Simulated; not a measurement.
## SiNH3F2: molecular dynamics (part 1 of 4)

System: SiNH3F2.
Method: RKS revPBE/def2-SVP.

It belongs to a series of runs on one base structure; here: dynamics from the last frame of an earlier run. Figures and captions count atoms from 1; the log counts them from 0 in places.

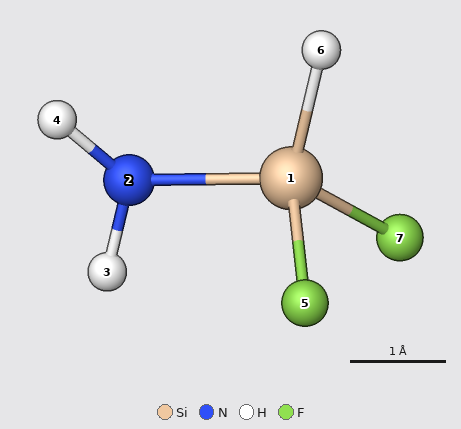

**Figure 1.** The starting structure (ball-and-stick view, seen at a tilt; atoms are numbered from 1 in the order of the input).

**Input file**
```yaml
crystal:
  periodic: [false, false, false]
  atoms:
    - { symbol: Si, position_ang: [-0.118943, 0.050445, 0.086672] }
    - { symbol: "N", position_ang: [0.078617, 0.099801, 1.870559] }
    - { symbol: H, position_ang: [0.84802, -0.550246, 2.132205] }
    - { symbol: H, position_ang: [-0.112261, 0.987384, 2.449534] }
    - { symbol: F, position_ang: [1.427938, 0.225947, -0.541611] }
    - { symbol: H, position_ang: [-1.111081, 1.122292, -0.352285] }
    - { symbol: F, position_ang: [-0.294481, -1.466185, -0.607797] }
basis:
  gaussian: { orbitals: def2-SVP }
hamiltonian:
  xc: revpbe
md:
  timestep: 1.0
  n_steps: 150
  ensemble: nvt_langevin
  temperature: 100.0
  initial_velocities: maxwell_boltzmann
  seed: 134666
  friction: 0.05
```

Run as:
```bash
dft run input.yaml --threads 1 --pin off --max-ram 2048MiB --backend cpu --events-out ev --progress --plain --runs-dir out
```

**The program's output**
```
Engine: dft, x86_64-unknown-linux-gnu
Functional definition: revPBE
  parameter kappa = 1.245
  parameter beta = 0.06672455060314922
  exchange = pbe_x(kappa = kappa, mu = beta*pi^2/3)
  correlation = pbe_c(beta = beta)
838 factors; their error is unknown
mean field evaluation 1: about -14833.0775 eV, gradient 6.9e1 eV
mean field evaluation 2: about -14800.0426 eV, gradient 1.3e2 eV
mean field evaluation 4: about -14841.4823 eV, gradient 1.2e1 eV
mean field evaluation 8: about -14841.6693 eV, gradient 1.7e-1 eV
mean field evaluation 16: about -14841.6693 eV, gradient 3.4e-5 eV
mean field -14841.66932717 eV, -545.4212877286 hartree, gradient 3.4e-5 eV, S^2 0.000000; 0 other end points of the search recorded, 0 dependent functions left out
the calculation of the forces begins
reference -14841.66936251 eV, -545.4212890273 hartree; 21, 21 occupied and 54, 54 virtual orbitals, 838 factors
md step     0: t =     0.00 fs  T =    85.7 K  F+E_penalty+E_count = -14841.66932717 eV  E_kin = 0.077556 eV  (25 SCF iters)
these checks for a lower state are left out or cut short: starts, cluster_reference, orbital_swaps, neighbouring_geometries, increment
838 factors; their error is unknown
mean field -14841.68821291 eV, -545.4219817667 hartree, gradient 2.0e-5 eV, S^2 0.000000; 0 other end points of the search recorded, 0 dependent functions left out
the calculation of the forces begins
reference -14841.68824829 eV, -545.4219830669 hartree; 21, 21 occupied and 54, 54 virtual orbitals, 838 factors
md step     1: t =     1.00 fs  T =   101.7 K  F+E_penalty+E_count = -14841.68821291 eV  E_kin = 0.092028 eV  (27 SCF iters)
[... from here on the SCF iterations and repeated set-up lines of each step are left out, up to the last step ...]
md step     2: t =     2.00 fs  T =   192.8 K  F+E_penalty+E_count = -14841.75805126 eV  E_kin = 0.174460 eV  (27 SCF iters)
md step     3: t =     3.00 fs  T =   247.0 K  F+E_penalty+E_count = -14841.82097940 eV  E_kin = 0.223471 eV  (27 SCF iters)
md step     4: t =     4.00 fs  T =   294.8 K  F+E_penalty+E_count = -14841.83870350 eV  E_kin = 0.266780 eV  (27 SCF iters)
md step     5: t =     5.00 fs  T =   294.5 K  F+E_penalty+E_count = -14841.83659578 eV  E_kin = 0.266496 eV  (27 SCF iters)
md step     6: t =     6.00 fs  T =   325.3 K  F+E_penalty+E_count = -14841.87152936 eV  E_kin = 0.294348 eV  (27 SCF iters)
md step     7: t =     7.00 fs  T =   348.7 K  F+E_penalty+E_count = -14841.91654221 eV  E_kin = 0.315534 eV  (27 SCF iters)
md step     8: t =     8.00 fs  T =   343.0 K  F+E_penalty+E_count = -14841.93145003 eV  E_kin = 0.310356 eV  (27 SCF iters)
md step     9: t =     9.00 fs  T =   293.0 K  F+E_penalty+E_count = -14841.92305413 eV  E_kin = 0.265109 eV  (27 SCF iters)
md step    10: t =    10.00 fs  T =   262.1 K  F+E_penalty+E_count = -14841.92984143 eV  E_kin = 0.237167 eV  (27 SCF iters)
md step    11: t =    11.00 fs  T =   279.0 K  F+E_penalty+E_count = -14841.97360288 eV  E_kin = 0.252400 eV  (27 SCF iters)
md step    12: t =    12.00 fs  T =   335.6 K  F+E_penalty+E_count = -14842.03203624 eV  E_kin = 0.303665 eV  (27 SCF iters)
md step    13: t =    13.00 fs  T =   331.8 K  F+E_penalty+E_count = -14842.05633031 eV  E_kin = 0.300239 eV  (27 SCF iters)
md step    14: t =    14.00 fs  T =   262.9 K  F+E_penalty+E_count = -14842.04184882 eV  E_kin = 0.237873 eV  (27 SCF iters)
md step    15: t =    15.00 fs  T =   281.1 K  F+E_penalty+E_count = -14842.05277280 eV  E_kin = 0.254327 eV  (27 SCF iters)
md step    16: t =    16.00 fs  T =   292.1 K  F+E_penalty+E_count = -14842.08880204 eV  E_kin = 0.264325 eV  (27 SCF iters)
md step    17: t =    17.00 fs  T =   272.1 K  F+E_penalty+E_count = -14842.08824639 eV  E_kin = 0.246239 eV  (27 SCF iters)
md step    18: t =    18.00 fs  T =   214.0 K  F+E_penalty+E_count = -14842.05593355 eV  E_kin = 0.193618 eV  (27 SCF iters)
md step    19: t =    19.00 fs  T =   174.5 K  F+E_penalty+E_count = -14842.03771557 eV  E_kin = 0.157849 eV  (27 SCF iters)
md step    20: t =    20.00 fs  T =   142.9 K  F+E_penalty+E_count = -14842.04835020 eV  E_kin = 0.129343 eV  (27 SCF iters)
md step    21: t =    21.00 fs  T =   188.5 K  F+E_penalty+E_count = -14842.06463710 eV  E_kin = 0.170524 eV  (27 SCF iters)
md step    22: t =    22.00 fs  T =   174.5 K  F+E_penalty+E_count = -14842.05294635 eV  E_kin = 0.157907 eV  (27 SCF iters)
md step    23: t =    23.00 fs  T =   152.7 K  F+E_penalty+E_count = -14842.03362277 eV  E_kin = 0.138179 eV  (27 SCF iters)
md step    24: t =    24.00 fs  T =   194.1 K  F+E_penalty+E_count = -14842.06216830 eV  E_kin = 0.175669 eV  (27 SCF iters)
md step    25: t =    25.00 fs  T =   224.9 K  F+E_penalty+E_count = -14842.10776051 eV  E_kin = 0.203457 eV  (27 SCF iters)
md step    26: t =    26.00 fs  T =   229.6 K  F+E_penalty+E_count = -14842.11809277 eV  E_kin = 0.207721 eV  (26 SCF iters)
md step    27: t =    27.00 fs  T =   170.5 K  F+E_penalty+E_count = -14842.10005939 eV  E_kin = 0.154289 eV  (27 SCF iters)
md step    28: t =    28.00 fs  T =   146.1 K  F+E_penalty+E_count = -14842.09794473 eV  E_kin = 0.132182 eV  (27 SCF iters)
md step    29: t =    29.00 fs  T =   175.3 K  F+E_penalty+E_count = -14842.11381544 eV  E_kin = 0.158582 eV  (27 SCF iters)
md step    30: t =    30.00 fs  T =   196.7 K  F+E_penalty+E_count = -14842.12499897 eV  E_kin = 0.177954 eV  (27 SCF iters)
md step    31: t =    31.00 fs  T =   155.3 K  F+E_penalty+E_count = -14842.11667723 eV  E_kin = 0.140548 eV  (27 SCF iters)
md step    32: t =    32.00 fs  T =   151.8 K  F+E_penalty+E_count = -14842.11628015 eV  E_kin = 0.137316 eV  (27 SCF iters)
md step    33: t =    33.00 fs  T =   170.3 K  F+E_penalty+E_count = -14842.13316908 eV  E_kin = 0.154105 eV  (27 SCF iters)
md step    34: t =    34.00 fs  T =   212.1 K  F+E_penalty+E_count = -14842.14756482 eV  E_kin = 0.191922 eV  (27 SCF iters)
md step    35: t =    35.00 fs  T =   171.6 K  F+E_penalty+E_count = -14842.14258138 eV  E_kin = 0.155272 eV  (26 SCF iters)
md step    36: t =    36.00 fs  T =   153.5 K  F+E_penalty+E_count = -14842.12335336 eV  E_kin = 0.138899 eV  (27 SCF iters)
md step    37: t =    37.00 fs  T =   138.7 K  F+E_penalty+E_count = -14842.11187893 eV  E_kin = 0.125473 eV  (27 SCF iters)
md step    38: t =    38.00 fs  T =   138.9 K  F+E_penalty+E_count = -14842.12078711 eV  E_kin = 0.125692 eV  (27 SCF iters)
md step    39: t =    39.00 fs  T =   154.8 K  F+E_penalty+E_count = -14842.14002997 eV  E_kin = 0.140102 eV  (27 SCF iters)
md step    40: t =    40.00 fs  T =   126.0 K  F+E_penalty+E_count = -14842.14246355 eV  E_kin = 0.114017 eV  (27 SCF iters)
md step    41: t =    41.00 fs  T =   121.0 K  F+E_penalty+E_count = -14842.11330431 eV  E_kin = 0.109466 eV  (27 SCF iters)
md step    42: t =    42.00 fs  T =    76.3 K  F+E_penalty+E_count = -14842.08141694 eV  E_kin = 0.069040 eV  (27 SCF iters)
md step    43: t =    43.00 fs  T =    78.0 K  F+E_penalty+E_count = -14842.08526449 eV  E_kin = 0.070543 eV  (27 SCF iters)
md step    44: t =    44.00 fs  T =    88.9 K  F+E_penalty+E_count = -14842.10582376 eV  E_kin = 0.080396 eV  (28 SCF iters)
md step    45: t =    45.00 fs  T =    88.5 K  F+E_penalty+E_count = -14842.10841925 eV  E_kin = 0.080119 eV  (27 SCF iters)
md step    46: t =    46.00 fs  T =    74.4 K  F+E_penalty+E_count = -14842.10095222 eV  E_kin = 0.067280 eV  (27 SCF iters)
md step    47: t =    47.00 fs  T =    69.0 K  F+E_penalty+E_count = -14842.10125454 eV  E_kin = 0.062409 eV  (27 SCF iters)
md step    48: t =    48.00 fs  T =    81.9 K  F+E_penalty+E_count = -14842.11682151 eV  E_kin = 0.074098 eV  (27 SCF iters)
md step    49: t =    49.00 fs  T =    85.7 K  F+E_penalty+E_count = -14842.14001367 eV  E_kin = 0.077515 eV  (28 SCF iters)
md step    50: t =    50.00 fs  T =    94.4 K  F+E_penalty+E_count = -14842.14704126 eV  E_kin = 0.085396 eV  (28 SCF iters)
md step    51: t =    51.00 fs  T =    75.9 K  F+E_penalty+E_count = -14842.14231363 eV  E_kin = 0.068646 eV  (28 SCF iters)
md step    52: t =    52.00 fs  T =    88.2 K  F+E_penalty+E_count = -14842.15197287 eV  E_kin = 0.079820 eV  (27 SCF iters)
md step    53: t =    53.00 fs  T =   134.5 K  F+E_penalty+E_count = -14842.17134415 eV  E_kin = 0.121708 eV  (28 SCF iters)
md step    54: t =    54.00 fs  T =   166.5 K  F+E_penalty+E_count = -14842.17902731 eV  E_kin = 0.150693 eV  (28 SCF iters)
md step    55: t =    55.00 fs  T =   184.3 K  F+E_penalty+E_count = -14842.17351496 eV  E_kin = 0.166742 eV  (27 SCF iters)
md step    56: t =    56.00 fs  T =   192.6 K  F+E_penalty+E_count = -14842.16960360 eV  E_kin = 0.174313 eV  (27 SCF iters)
md step    57: t =    57.00 fs  T =   165.7 K  F+E_penalty+E_count = -14842.17413906 eV  E_kin = 0.149917 eV  (27 SCF iters)
md step    58: t =    58.00 fs  T =   176.3 K  F+E_penalty+E_count = -14842.17818666 eV  E_kin = 0.159500 eV  (27 SCF iters)
md step    59: t =    59.00 fs  T =   148.6 K  F+E_penalty+E_count = -14842.17000755 eV  E_kin = 0.134462 eV  (27 SCF iters)
md step    60: t =    60.00 fs  T =   115.1 K  F+E_penalty+E_count = -14842.15184647 eV  E_kin = 0.104149 eV  (27 SCF iters)
md step    61: t =    61.00 fs  T =   111.8 K  F+E_penalty+E_count = -14842.13404682 eV  E_kin = 0.101185 eV  (27 SCF iters)
md step    62: t =    62.00 fs  T =    77.8 K  F+E_penalty+E_count = -14842.12732040 eV  E_kin = 0.070383 eV  (27 SCF iters)
md step    63: t =    63.00 fs  T =    74.4 K  F+E_penalty+E_count = -14842.12918888 eV  E_kin = 0.067285 eV  (28 SCF iters)
md step    64: t =    64.00 fs  T =    71.3 K  F+E_penalty+E_count = -14842.12469446 eV  E_kin = 0.064553 eV  (28 SCF iters)
md step    65: t =    65.00 fs  T =    63.0 K  F+E_penalty+E_count = -14842.11402626 eV  E_kin = 0.057015 eV  (28 SCF iters)
md step    66: t =    66.00 fs  T =    68.8 K  F+E_penalty+E_count = -14842.11019850 eV  E_kin = 0.062213 eV  (28 SCF iters)
md step    67: t =    67.00 fs  T =    81.9 K  F+E_penalty+E_count = -14842.11619616 eV  E_kin = 0.074097 eV  (27 SCF iters)
md step    68: t =    68.00 fs  T =   108.2 K  F+E_penalty+E_count = -14842.12524064 eV  E_kin = 0.097912 eV  (28 SCF iters)
md step    69: t =    69.00 fs  T =   109.4 K  F+E_penalty+E_count = -14842.12771022 eV  E_kin = 0.098947 eV  (27 SCF iters)
md step    70: t =    70.00 fs  T =   113.6 K  F+E_penalty+E_count = -14842.12020708 eV  E_kin = 0.102751 eV  (27 SCF iters)
md step    71: t =    71.00 fs  T =   107.5 K  F+E_penalty+E_count = -14842.12028041 eV  E_kin = 0.097269 eV  (27 SCF iters)
md step    72: t =    72.00 fs  T =   114.3 K  F+E_penalty+E_count = -14842.13590559 eV  E_kin = 0.103424 eV  (27 SCF iters)
md step    73: t =    73.00 fs  T =   121.2 K  F+E_penalty+E_count = -14842.14111001 eV  E_kin = 0.109662 eV  (27 SCF iters)
md step    74: t =    74.00 fs  T =   106.9 K  F+E_penalty+E_count = -14842.13282189 eV  E_kin = 0.096769 eV  (27 SCF iters)
md step    75: t =    75.00 fs  T =   113.6 K  F+E_penalty+E_count = -14842.12555329 eV  E_kin = 0.102799 eV  (26 SCF iters)
md step    76: t =    76.00 fs  T =   109.4 K  F+E_penalty+E_count = -14842.12991486 eV  E_kin = 0.099018 eV  (28 SCF iters)
md step    77: t =    77.00 fs  T =   142.3 K  F+E_penalty+E_count = -14842.13771425 eV  E_kin = 0.128754 eV  (27 SCF iters)
md step    78: t =    78.00 fs  T =   140.3 K  F+E_penalty+E_count = -14842.13658319 eV  E_kin = 0.126908 eV  (27 SCF iters)
md step    79: t =    79.00 fs  T =   115.5 K  F+E_penalty+E_count = -14842.12990522 eV  E_kin = 0.104520 eV  (26 SCF iters)
md step    80: t =    80.00 fs  T =   121.3 K  F+E_penalty+E_count = -14842.12266280 eV  E_kin = 0.109781 eV  (28 SCF iters)
md step    81: t =    81.00 fs  T =   124.0 K  F+E_penalty+E_count = -14842.12017769 eV  E_kin = 0.112180 eV  (28 SCF iters)
md step    82: t =    82.00 fs  T =   120.6 K  F+E_penalty+E_count = -14842.11933717 eV  E_kin = 0.109151 eV  (27 SCF iters)
md step    83: t =    83.00 fs  T =   104.2 K  F+E_penalty+E_count = -14842.11349876 eV  E_kin = 0.094309 eV  (27 SCF iters)
md step    84: t =    84.00 fs  T =   107.3 K  F+E_penalty+E_count = -14842.10750846 eV  E_kin = 0.097124 eV  (28 SCF iters)
md step    85: t =    85.00 fs  T =    88.6 K  F+E_penalty+E_count = -14842.10791315 eV  E_kin = 0.080143 eV  (28 SCF iters)
md step    86: t =    86.00 fs  T =    91.2 K  F+E_penalty+E_count = -14842.11477329 eV  E_kin = 0.082489 eV  (28 SCF iters)
md step    87: t =    87.00 fs  T =   100.0 K  F+E_penalty+E_count = -14842.11975995 eV  E_kin = 0.090493 eV  (28 SCF iters)
md step    88: t =    88.00 fs  T =    86.0 K  F+E_penalty+E_count = -14842.11999314 eV  E_kin = 0.077840 eV  (28 SCF iters)
md step    89: t =    89.00 fs  T =    90.3 K  F+E_penalty+E_count = -14842.11925865 eV  E_kin = 0.081726 eV  (28 SCF iters)
md step    90: t =    90.00 fs  T =    91.8 K  F+E_penalty+E_count = -14842.12277848 eV  E_kin = 0.083036 eV  (28 SCF iters)
md step    91: t =    91.00 fs  T =    84.0 K  F+E_penalty+E_count = -14842.12861298 eV  E_kin = 0.076001 eV  (28 SCF iters)
md step    92: t =    92.00 fs  T =    93.0 K  F+E_penalty+E_count = -14842.13058278 eV  E_kin = 0.084169 eV  (28 SCF iters)
md step    93: t =    93.00 fs  T =    96.4 K  F+E_penalty+E_count = -14842.12810359 eV  E_kin = 0.087255 eV  (28 SCF iters)
md step    94: t =    94.00 fs  T =    74.6 K  F+E_penalty+E_count = -14842.12739034 eV  E_kin = 0.067513 eV  (28 SCF iters)
md step    95: t =    95.00 fs  T =    92.9 K  F+E_penalty+E_count = -14842.12878029 eV  E_kin = 0.084021 eV  (28 SCF iters)
md step    96: t =    96.00 fs  T =    94.3 K  F+E_penalty+E_count = -14842.12765195 eV  E_kin = 0.085301 eV  (28 SCF iters)
md step    97: t =    97.00 fs  T =   112.1 K  F+E_penalty+E_count = -14842.12388720 eV  E_kin = 0.101449 eV  (28 SCF iters)
md step    98: t =    98.00 fs  T =   133.7 K  F+E_penalty+E_count = -14842.12223270 eV  E_kin = 0.120981 eV  (26 SCF iters)
md step    99: t =    99.00 fs  T =   130.8 K  F+E_penalty+E_count = -14842.12626230 eV  E_kin = 0.118371 eV  (28 SCF iters)
md step   100: t =   100.00 fs  T =   125.6 K  F+E_penalty+E_count = -14842.13186662 eV  E_kin = 0.113602 eV  (27 SCF iters)
md step   101: t =   101.00 fs  T =   150.6 K  F+E_penalty+E_count = -14842.13049870 eV  E_kin = 0.136223 eV  (26 SCF iters)
md step   102: t =   102.00 fs  T =   122.8 K  F+E_penalty+E_count = -14842.12111973 eV  E_kin = 0.111087 eV  (27 SCF iters)
md step   103: t =   103.00 fs  T =   111.3 K  F+E_penalty+E_count = -14842.11837617 eV  E_kin = 0.100667 eV  (28 SCF iters)
md step   104: t =   104.00 fs  T =   106.1 K  F+E_penalty+E_count = -14842.12287644 eV  E_kin = 0.095986 eV  (28 SCF iters)
md step   105: t =   105.00 fs  T =   111.8 K  F+E_penalty+E_count = -14842.12920537 eV  E_kin = 0.101150 eV  (28 SCF iters)
md step   106: t =   106.00 fs  T =   132.9 K  F+E_penalty+E_count = -14842.13178740 eV  E_kin = 0.120296 eV  (28 SCF iters)
md step   107: t =   107.00 fs  T =   127.6 K  F+E_penalty+E_count = -14842.13791006 eV  E_kin = 0.115427 eV  (28 SCF iters)
md step   108: t =   108.00 fs  T =   121.7 K  F+E_penalty+E_count = -14842.14208520 eV  E_kin = 0.110079 eV  (28 SCF iters)
md step   109: t =   109.00 fs  T =   110.0 K  F+E_penalty+E_count = -14842.13590826 eV  E_kin = 0.099519 eV  (28 SCF iters)
md step   110: t =   110.00 fs  T =    98.0 K  F+E_penalty+E_count = -14842.12840797 eV  E_kin = 0.088687 eV  (28 SCF iters)
md step   111: t =   111.00 fs  T =   100.2 K  F+E_penalty+E_count = -14842.12965007 eV  E_kin = 0.090655 eV  (28 SCF iters)
md step   112: t =   112.00 fs  T =   105.5 K  F+E_penalty+E_count = -14842.12752801 eV  E_kin = 0.095457 eV  (28 SCF iters)
md step   113: t =   113.00 fs  T =    99.0 K  F+E_penalty+E_count = -14842.12104615 eV  E_kin = 0.089570 eV  (28 SCF iters)
md step   114: t =   114.00 fs  T =   100.7 K  F+E_penalty+E_count = -14842.11930878 eV  E_kin = 0.091081 eV  (28 SCF iters)
md step   115: t =   115.00 fs  T =    81.3 K  F+E_penalty+E_count = -14842.11923994 eV  E_kin = 0.073552 eV  (28 SCF iters)
md step   116: t =   116.00 fs  T =    72.2 K  F+E_penalty+E_count = -14842.11882194 eV  E_kin = 0.065350 eV  (28 SCF iters)
md step   117: t =   117.00 fs  T =    81.3 K  F+E_penalty+E_count = -14842.11493130 eV  E_kin = 0.073584 eV  (27 SCF iters)
md step   118: t =   118.00 fs  T =    68.5 K  F+E_penalty+E_count = -14842.10608503 eV  E_kin = 0.061990 eV  (28 SCF iters)
md step   119: t =   119.00 fs  T =    64.7 K  F+E_penalty+E_count = -14842.10070676 eV  E_kin = 0.058501 eV  (28 SCF iters)
md step   120: t =   120.00 fs  T =    75.4 K  F+E_penalty+E_count = -14842.10440089 eV  E_kin = 0.068265 eV  (27 SCF iters)
md step   121: t =   121.00 fs  T =    79.0 K  F+E_penalty+E_count = -14842.11161427 eV  E_kin = 0.071501 eV  (27 SCF iters)
md step   122: t =   122.00 fs  T =   106.8 K  F+E_penalty+E_count = -14842.11781286 eV  E_kin = 0.096609 eV  (27 SCF iters)
md step   123: t =   123.00 fs  T =    90.8 K  F+E_penalty+E_count = -14842.12063120 eV  E_kin = 0.082143 eV  (27 SCF iters)
md step   124: t =   124.00 fs  T =   110.3 K  F+E_penalty+E_count = -14842.11827181 eV  E_kin = 0.099762 eV  (28 SCF iters)
md step   125: t =   125.00 fs  T =    77.5 K  F+E_penalty+E_count = -14842.11385988 eV  E_kin = 0.070078 eV  (28 SCF iters)
md step   126: t =   126.00 fs  T =    79.8 K  F+E_penalty+E_count = -14842.11427732 eV  E_kin = 0.072199 eV  (28 SCF iters)
md step   127: t =   127.00 fs  T =    73.8 K  F+E_penalty+E_count = -14842.11614064 eV  E_kin = 0.066812 eV  (28 SCF iters)
md step   128: t =   128.00 fs  T =    71.1 K  F+E_penalty+E_count = -14842.12224914 eV  E_kin = 0.064299 eV  (28 SCF iters)
md step   129: t =   129.00 fs  T =   105.5 K  F+E_penalty+E_count = -14842.13791553 eV  E_kin = 0.095498 eV  (27 SCF iters)
md step   130: t =   130.00 fs  T =    94.3 K  F+E_penalty+E_count = -14842.15104665 eV  E_kin = 0.085293 eV  (28 SCF iters)
md step   131: t =   131.00 fs  T =    77.1 K  F+E_penalty+E_count = -14842.15111777 eV  E_kin = 0.069779 eV  (28 SCF iters)
md step   132: t =   132.00 fs  T =    74.8 K  F+E_penalty+E_count = -14842.14593418 eV  E_kin = 0.067659 eV  (27 SCF iters)
md step   133: t =   133.00 fs  T =    82.2 K  F+E_penalty+E_count = -14842.14735933 eV  E_kin = 0.074338 eV  (28 SCF iters)
md step   134: t =   134.00 fs  T =    81.7 K  F+E_penalty+E_count = -14842.15867914 eV  E_kin = 0.073879 eV  (28 SCF iters)
md step   135: t =   135.00 fs  T =   117.3 K  F+E_penalty+E_count = -14842.17442313 eV  E_kin = 0.106095 eV  (28 SCF iters)
md step   136: t =   136.00 fs  T =   150.1 K  F+E_penalty+E_count = -14842.18085783 eV  E_kin = 0.135844 eV  (28 SCF iters)
md step   137: t =   137.00 fs  T =   141.5 K  F+E_penalty+E_count = -14842.17432813 eV  E_kin = 0.128072 eV  (27 SCF iters)
md step   138: t =   138.00 fs  T =   120.5 K  F+E_penalty+E_count = -14842.16294053 eV  E_kin = 0.109006 eV  (27 SCF iters)
md step   139: t =   139.00 fs  T =   105.7 K  F+E_penalty+E_count = -14842.14704354 eV  E_kin = 0.095608 eV  (27 SCF iters)
md step   140: t =   140.00 fs  T =    86.0 K  F+E_penalty+E_count = -14842.13097947 eV  E_kin = 0.077796 eV  (27 SCF iters)
md step   141: t =   141.00 fs  T =    79.2 K  F+E_penalty+E_count = -14842.12749092 eV  E_kin = 0.071681 eV  (27 SCF iters)
md step   142: t =   142.00 fs  T =   111.9 K  F+E_penalty+E_count = -14842.13933155 eV  E_kin = 0.101264 eV  (27 SCF iters)
md step   143: t =   143.00 fs  T =   136.1 K  F+E_penalty+E_count = -14842.15088704 eV  E_kin = 0.123118 eV  (27 SCF iters)
md step   144: t =   144.00 fs  T =   142.4 K  F+E_penalty+E_count = -14842.15019384 eV  E_kin = 0.128814 eV  (27 SCF iters)
md step   145: t =   145.00 fs  T =   121.3 K  F+E_penalty+E_count = -14842.13698387 eV  E_kin = 0.109731 eV  (27 SCF iters)
md step   146: t =   146.00 fs  T =   129.9 K  F+E_penalty+E_count = -14842.11739041 eV  E_kin = 0.117526 eV  (27 SCF iters)
md step   147: t =   147.00 fs  T =   109.9 K  F+E_penalty+E_count = -14842.09915740 eV  E_kin = 0.099400 eV  (28 SCF iters)
md step   148: t =   148.00 fs  T =   113.2 K  F+E_penalty+E_count = -14842.09244537 eV  E_kin = 0.102459 eV  (27 SCF iters)
md step   149: t =   149.00 fs  T =   105.1 K  F+E_penalty+E_count = -14842.10008316 eV  E_kin = 0.095095 eV  (27 SCF iters)
these checks for a lower state are left out or cut short: starts, cluster_reference, orbital_swaps, neighbouring_geometries, increment
838 factors; their error is unknown
mean field -14842.12244453 eV, -545.4379394844 hartree, gradient 1.9e-5 eV, S^2 0.000000; 0 other end points of the search recorded, 0 dependent functions left out
the calculation of the forces begins
reference -14842.12248022 eV, -545.4379407962 hartree; 21, 21 occupied and 54, 54 virtual orbitals, 838 factors
838 factors; their error is unknown
mean field evaluation 1216: about -14842.1224 eV, gradient 1.6e-1 eV
mean field -14842.12244453 eV, -545.4379394844 hartree, gradient 1.9e-5 eV, S^2 0.000000; 1 other end points of the search recorded, 0 dependent functions left out
the calculation of the forces begins
reference -14842.12248022 eV, -545.4379407962 hartree; 21, 21 occupied and 54, 54 virtual orbitals, 838 factors
md step   150: t =   150.00 fs  T =   120.3 K  F+E_penalty+E_count = -14842.12244453 eV  E_kin = 0.108887 eV  (27 SCF iters)
```

Timing: the revPBE/def2-SVP dynamics run behind this (7 atoms in its input) took 4.2 min (wall time) on one thread of AMD EPYC 7R43 (Zen 3), with a peak memory of 0.14 GiB. The host was shared with other jobs. The program was a development build.
